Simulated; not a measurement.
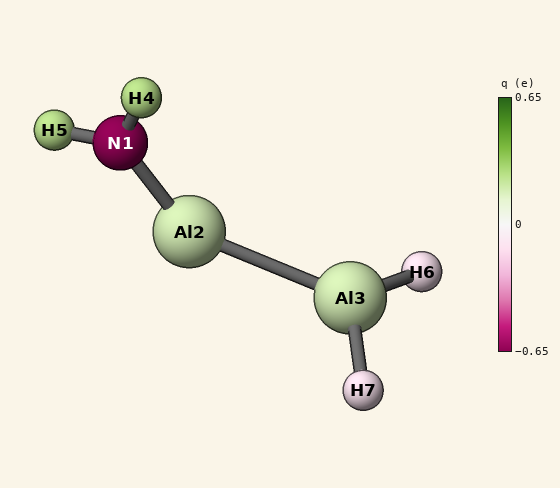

Atoms are coloured by their Mulliken charges. The species is neutral and a spin doublet. The geometry was computed by an optimisation with PBE0-D4/def2-TZVP. No frequency run is at hand to confirm it as a minimum. Level of theory: UKS PBE0-D4/def2-TZVP.

Give the Mulliken charges atom by atom.

```csv
atom,value (e)
N1,−0.63
Al2,0.18
Al3,0.18
H4,0.24
H5,0.24
H6,−0.10
H7,−0.10
```

Mulliken values depend strongly on the basis set and can even reverse the polarity of a bond.

Cost: the PBE0-D4/def2-TZVP run behind this (7 atoms in its input) took 46 s of wall time on 2 threads of Intel Xeon Platinum 8259CL. The host was shared, so the time is rough. The program was a development build.
